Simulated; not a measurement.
Geometry relaxation of RbGdO2 (part 1 of 2)

- system: RbGdO2 (R-3m, 4 atoms in the cell)
- method: DFT LDA+U, scalar-relativistic, plane waves, PAW, Ueff = 5 eV on Gd f, spin-polarised

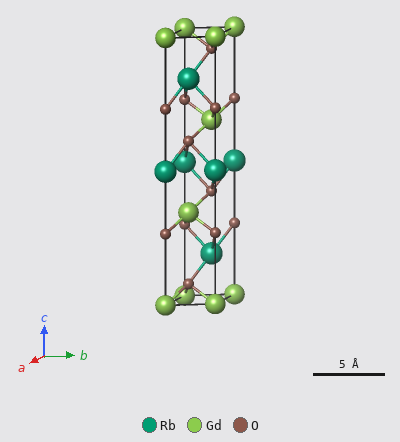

The input geometry (ball-and-stick view of the cell 3 times as large as that of the calculation, set on its symmetry axes, seen slightly off an axis). An atom can appear more than once, as a periodic image.

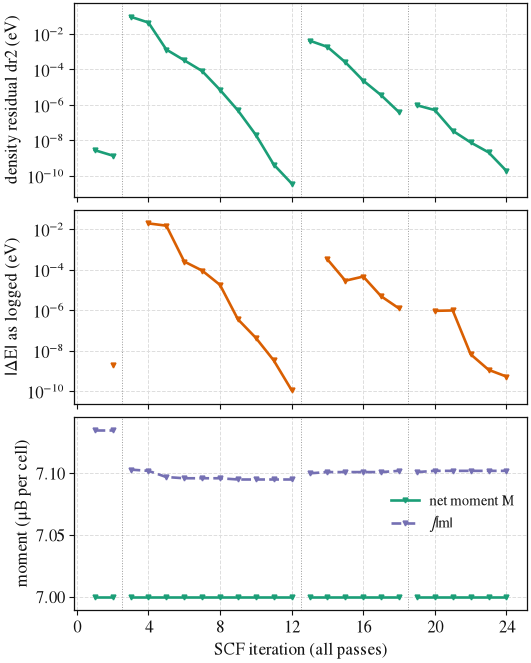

Convergence of the self-consistent field: density residual dr2, size of the energy change and magnetic moment against the SCF iteration. The dotted lines part the SCF passes of the relaxation: geometry steps, rejected trials and re-solves on a re-selected basis. The passes take 2, 10, 6 and 6 iterations. The net moment stays at 7.0 μB per cell.

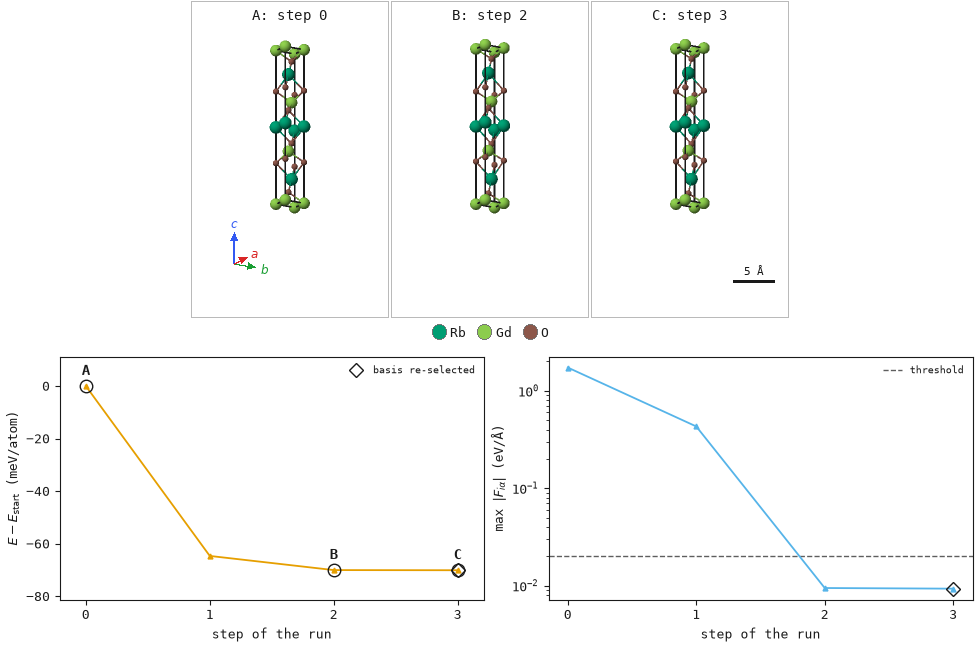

Frames of the relaxation (ball-and-stick view of the cell 3 times as large as that of the calculation, set on its symmetry axes, seen at an oblique angle) above the curves, on which the letters mark them (the first geometry is step 0 here and step 1 in the log).

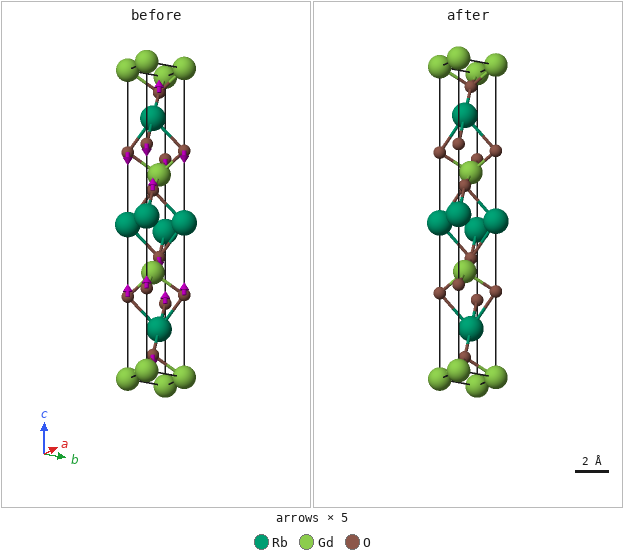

Before (left) and after (right) the relaxation, at one scale (ball-and-stick view of the cell 3 times as large as that of the calculation, set on its symmetry axes, seen at an oblique angle). The pink arrows give the displacements (without the part carried along by the change of the cell), magnified 5 times. The largest moves relative to the cell, 0.16 Å, are those of O3 and O4. Rb and Gd stay in place. The drawn cell changes at constant volume: a = b 3.564 → 3.544 Å (−0.6 %), c 19.407 → 19.625 Å (+1.1 %). Among the contacts that change: Rb1–O3 2.829 → 2.949 Å, Gd2–O3 2.430 → 2.346 Å. Among the angles that change: Rb1–O4–Gd2 168.8° → 163.2°, O3–Rb1–O3 78.1° → 73.9°, O3–Rb1–O4 101.9° → 106.1°. The space group stays R-3m (No. 166). Over 2 geometry steps the energy falls by 70.0 meV per atom. Largest force component: 1.7 eV/Å at the start, 0.0093 eV/Å at the end. Pressure: −8.46 GPa at the start and −4.75 GPa at the end. A last SCF at the same geometry on a re-selected plane-wave basis shifts the energy by −0.1 meV per atom. (Atoms are counted from 1 in the order of the input.)

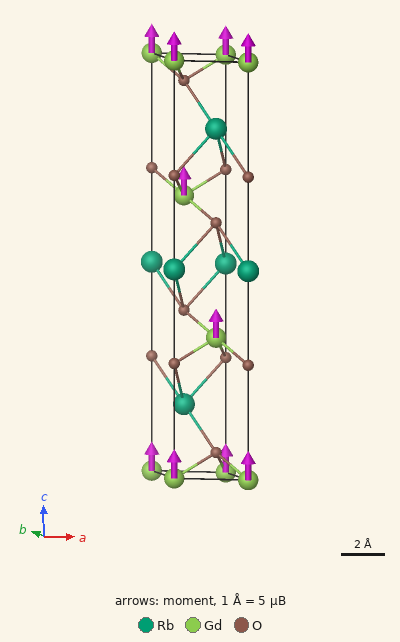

Magnetic moments of the sites as pink arrows (ball-and-stick view of the cell 3 times as large as that of the calculation, set on its symmetry axes, seen slightly off an axis); small moments hardly show. The run is collinear, so the axis drawn is arbitrary. Site moments: Gd2 (6.85 μB). They are counted near the atoms and needn't add up to the moment of the cell. Atoms are counted from 1 in the order of the input.

These pictures come from the run below.

The input:
```yaml
crystal:
  lattice:
    - [1.7818954456, 1.0287778152, 6.468960435]
    - [-1.7818954456, 1.0287778152, 6.468960435]
    - [0.0, -2.0575556304, 6.468960435]
  atoms:
    - { symbol: Rb, position: [0.5, 0.5, 0.5] }
    - { symbol: Gd, position: [0.0, 0.0, 0.0], spin: 7.58 }
    - { symbol: O, position: [0.2667, 0.2667, 0.2667] }
    - { symbol: O, position: [0.7333, 0.7333, 0.7333] }
basis:
  ecutwfc: 420
  ecutrho_ratio: 4
kpoints:
  mp_grid: { grid: [8, 8, 8] }
hamiltonian:
  xc: lda
  hubbard: { sites: [{ species: Gd, l: f, u_eff: 5.0 }] }
scf:
  occupations: { method: gaussian, width: 0.05 }
  lower_state_search: "off"
output:
  forces: true
  stress: true
  eigenvalues: true
  populations: true
magnetization:
  spin_polarized: true
relax:
  f_tol: 0.02
  max_steps: 40
  cell: { stress_tol: 0.2, fix: [volume] }
checkpoint:
  read: start.run
  write: ck
  compress: false
  write_wavefunctions: false
  write_every: 100000
```

Command:
```bash
dft run input.yaml --threads 4 --pin off --max-ram 9216MiB --backend cpu --events-out ev --progress --plain --runs-dir out
```

What the program printed:
```
Warning: checkpoint.read: spin seed differs: saved bffcd8ec181f…, current 0e1bd814e1f4…; the loaded state replaces the seed-built initial guess (but the starting_ns of a DFT+U solve that opens without the state's occupation matrices), so the run may converge into the producing seed's basin, or, where the symmetry group that follows from this deck's starting moments and starting_ns does not hold the saved magnetisation, lose that magnetisation at its first build. Where atoms have moved since the state was saved, this difference can also decide whether moments are moved with them. A self-consistent run of this deck without the state starts from its starting moments and, under a DFT+U term, its starting_ns
basis.fft_grid_basis auto: the FFT boxes are laid along the combinations [[1, 0, -1], [0, 1, -1], [0, 0, 1]] of the cell's own vectors, 3.564, 3.564 and 6.788 Å long. The dense box has 24×24×48 points. Along the cell's own vectors, as sized, it would have 48×48×48, 4.00 times as many. Of the 12 symmetry operations that the crystal satisfies within crystal.symmetry.tolerance (time reversal apart; of a slab, those that keep its plane) the dense box along the cell's own vectors carries 12, and the one as laid loses 8 of those. basis.fft_grid_basis: typed keeps the cell's own vectors: state it where this run's energies or levels are differenced outside the engine with another run's, or held beside a run that keeps those vectors.
Rb: projections on atomic orbitals take those of the free atom [Ar 3d10] 4s2 4p6 5s1, of charge +0.00 (hamiltonian.pseudopotentials.projection_atoms); the dataset's partial waves leave at most 2.5e-6 of an orbital's norm unspanned inside its sphere
Gd: projections on atomic orbitals take those of the free atom [Kr 4d10] 4f7 5s2 5p6 5d1 6s2, of charge +0.00 (hamiltonian.pseudopotentials.projection_atoms); the dataset's partial waves leave at most 2.5e-4 of an orbital's norm unspanned inside its sphere
O: projections on atomic orbitals take those of the free atom [He] 2s2 2p4, of charge +0.00 (hamiltonian.pseudopotentials.projection_atoms); the dataset's partial waves leave at most 1.9e-8 of an orbital's norm unspanned inside its sphere
Engine: dft, aarch64-unknown-linux-gnu
Pseudopotentials: kind: paw
Pseudopotential: Rb, paw, valence charge 9, recommended cutoff 420 eV (normal), Rb.paw
Pseudopotential: Gd, paw, valence charge 18, recommended cutoff 420 eV (normal), Gd.paw
Pseudopotential: O, paw, valence charge 6, recommended cutoff 420 eV (normal), O.paw
Functional definition: SPW92
  exchange = slater_x
  correlation = pw_c
Crystal: 4 atoms, lattice volume = 71.152 Å³
Basis set: ecut = 420 eV, 1371 PW (Γ), FFT grids on a1−a3, a2−a3, a3
Bands: 28, of which v1, the nominal top of the filled ones, is band 20 counted from 1 (19 counted from 0)
Symmetry: 12 space group operations
Space group: R-3m (ITA 166), of the structure as read, at distance tolerance 4.1e-5 Å
Magnetic group: BNS 166.97 (UNI 1327), of the structure as read, at distance tolerance 4.1e-5 Å
k-points: 65 of 512
Non-local potential: Rb, projectors of the file, l = 0: 3, l = 1: 2, l = 2: 2
Non-local potential: Gd, projectors of the file, l = 0: 3, l = 1: 2, l = 2: 2, l = 3: 3
Non-local potential: O, projectors of the file, l = 0: 2, l = 1: 2, l = 2: 1
PAW form: soft (Blöchl's): semilocal exchange-correlation on the pseudo side does not see the compensation charge
PAW frozen core: Rb, regenerated for the run's functional, and the local potential with it (the file was generated under x = pbe(κ = 0.804, μ = 0.2195149727645171), c = pbe(β = 0.06672455060314922))
PAW frozen core: Gd, regenerated for the run's functional, and the local potential with it (the file was generated under x = pbe(κ = 0.804, μ = 0.2195149727645171), c = pbe(β = 0.06672455060314922))
PAW frozen core: O, regenerated for the run's functional, and the local potential with it (the file was generated under x = pbe(κ = 0.804, μ = 0.2195149727645171), c = pbe(β = 0.06672455060314922))
PAW one-centre angular grid: Rb, 110 points (default); XC on 64 Gauss nodes
PAW one-centre angular grid: Gd, 590 points (default); XC on 64 Gauss nodes
PAW one-centre angular grid: O, 110 points (default); XC on 64 Gauss nodes
Initial density: read from a saved state, or passed on in memory by an earlier SCF of this step, an earlier step, the calling program or the single point that the run made first
Starting moments: Σ|m| = 7.58 μB on 1 of 4 sites; this step starts from the density that it was given
Initial wavefunctions: pseudopotential atomic-orbital guess
Functional: x = slater, c = lda
iter 1 solved again at ethr=1.83e-7 eV; its pass at ethr=3.10e-3 eV (dr2=7.14e-5 eV) is discarded
SCF iter   1: F=—  HF=-13413.546141 eV  |F-HF|=—  |Δ(HF+E_count)|=         —  Δρ=1.94e-6 (↑1.71e-6 ↓1.94e-6)  dr2=2.85e-9  dr2_m=1.15e-9  M=7.000 μB ∫|m|=7.135 μB  β_m=0.30  ethr=1.83e-7  ⟨swp⟩=3.8  Hψ=27885  notcnv=0
eigensolver tolerance schedule: the retry pair's looser diagonalisation over-reported the residual by 25029.30 of it (diagonalisation noise at an unbounded share of the residual, at the tolerance the schedule requests for it); recorded, not acted on — ethr = c·dr2/N_el stays at c = 1.0e-1
preconditioner: auto → Resta (q_TF=auto, 2.468 Å⁻¹)  ε∞=4.4  [insulator: Δε(μ)=2.960 eV  Ē_g=14.513 eV  σ=0.050 eV  W_gap=1.00  n_scr=22 (ndim 8)  ℏωp=26.8 eV  f_vac=0.019  D(μ)=0.00/eV (n_scr^D=0)  ε∞_Penn≈4.4]
spin=Collinear: Resta preconditioning applied to the charge; magnetization (m = ρ↑ − ρ↓) channel mixes plain (no charge-response kernel on spin).
SCF iter   2: F=-13413.546141 eV  HF=-13413.546141 eV  |F-HF|=2.51e-10  |Δ(HF+E_count)|=   1.88e-9  Δρ=1.70e-6 (↑1.03e-6 ↓1.70e-6)  dr2=1.41e-9  dr2_m=7.88e-10  M=7.000 μB ∫|m|=7.135 μB  ethr=7.31e-12  ⟨swp⟩=7.9  Hψ=17460  notcnv=0
SCF 1 converged in 2 iterations: F = -13413.546141 eV  dr2 = 1.41e-9
  greatest PAW one-centre occupation: 0.997 electrons in one spin orbital (limit 2), on the Gd atom at site 1 (counted from 0), in its partial waves of l = 0
relax step   1: F+E_penalty+E_count = -13413.54614123 eV  Δ(F+E_penalty+E_count) = +0.000e0 eV  max|allowed force component| = 1.733e0 eV/Å  Δτ_max = 0.0000 Å  P = -8.456 GPa  Ω = 71.152 Å³  fix = [volume]  reactions: volume -8.456 GPa  (2 SCF iters, dr2 threshold 1.00e-7 eV, accepted)
Basis set: ecut = 420 eV, 1377 PW (Γ), FFT grids on a1−a3, a2−a3, a3
Initial density: handed on by an earlier stage of this run
Initial wavefunctions: those handed on with the density
iter 1 solved again at ethr=2.34e-4 eV; its pass at ethr=3.10e-3 eV (dr2=9.14e-2 eV) is discarded
```

Timing: the LDA+U fixed-volume relaxation behind this (4 atoms in its input) took 18 s (wall time) on 4 threads of Arm Neoverse V1, with a peak memory of 0.62 GiB. The host was shared, and the program was a development build.
